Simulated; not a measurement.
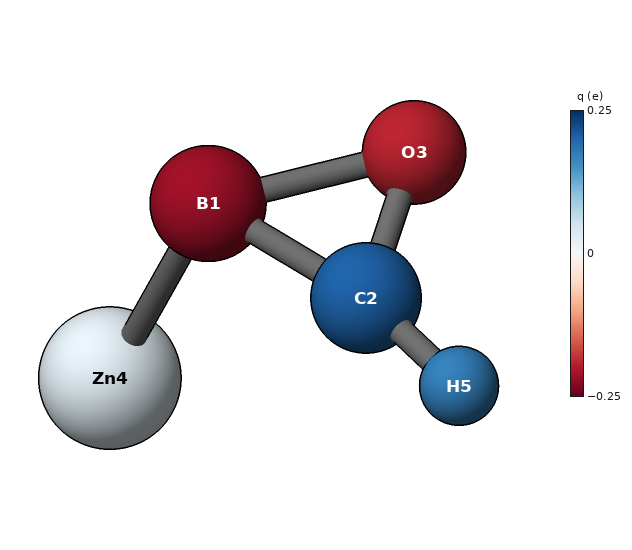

Atoms are coloured by their Mulliken charges. The computed structure is the end point of a PBE0-D4/def2-TZVP optimisation. No frequency run is at hand to confirm it as a minimum. Level of theory: RKS PBE0-D4/def2-TZVP.

> Which atom carries the highest charge (most positive or least negative)?

C2 (0.20 e).

> And the lowest?

B1 (−0.21 e).

List the Mulliken charges.

| atom | value (e) |
| --- | --- |
| B1 | −0.21 |
| C2 | 0.20 |
| O3 | −0.19 |
| Zn4 | 0.03 |
| H5 | 0.17 |

Mulliken values depend strongly on the basis set and can even reverse the polarity of a bond.

Time and hardware: the PBE0-D4/def2-TZVP run behind this (5 atoms in its input) took 54 s on 2 threads of Arm Neoverse V1. The host was shared, and the program was a development build.
